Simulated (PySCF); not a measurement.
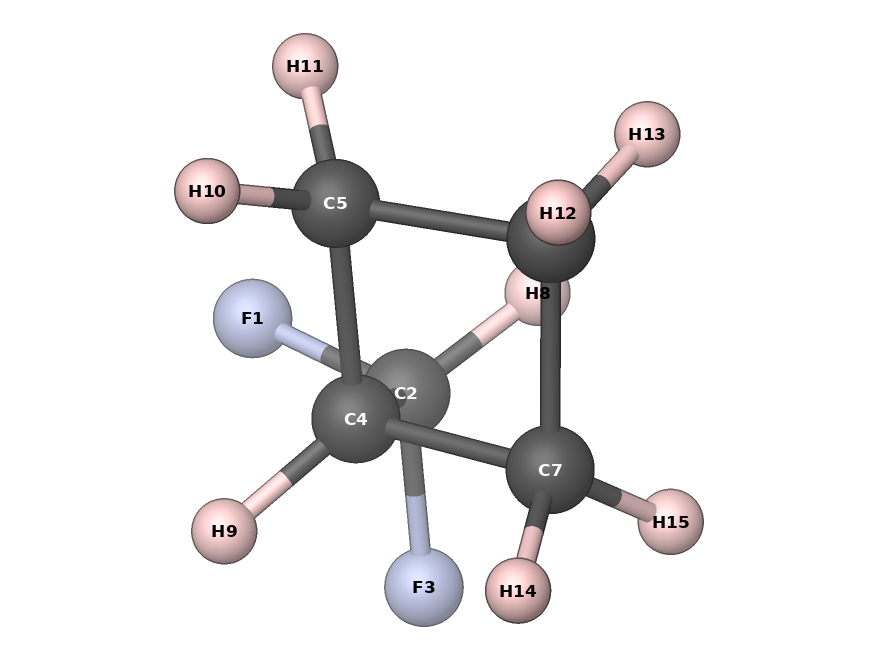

C2 lies behind C4. The molecule seen a little off the C4–C2 bond, C4 in front. Atoms fade into the background with distance from the viewer. Geometry: a distorted geometry made from a computed GFN2-xTB structure, not a minimum.

Question: What is the torsion angle C5–C4–C2–F1? The sign is positive where the front bond must turn clockwise to cover the back bond.

Answer: −71°, synclinal (gauche). The bonds about C4–C2 are staggered.

Timing: the PBE0/pcSseg-1 NMR shielding run behind this (15 atoms in its input) took 16 s (wall time) on one thread of Intel Xeon 6975P-C, with a peak memory of 0.74 GiB. The host was shared with other jobs, which can slow a run.
